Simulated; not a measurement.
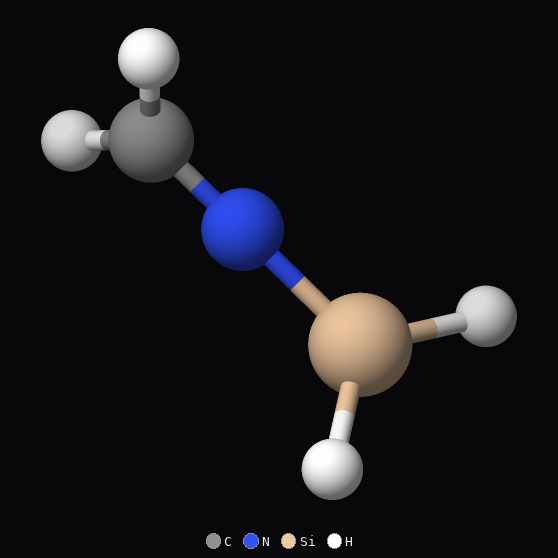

Charge +1, singlet. Computed geometry: PBE0-D4/def2-TZVP optimisation. No frequency run is at hand to confirm it as a minimum. Properties computed with RKS PBE0-D4/def2-TZVPP.

What is the HOMO energy (Kohn–Sham orbital)?

−13.97 eV.

Give the LUMO energy (Kohn–Sham orbital) at this level.

−7.67 eV.

Give the dispersion correction at this level.

−7.5 kJ/mol.

Cost: the PBE0-D4/def2-TZVPP run behind this (7 atoms in its input) needed 2 s (wall time) on 2 threads of Arm Neoverse V2. The host was shared, so the time is rough. The program was a development build.
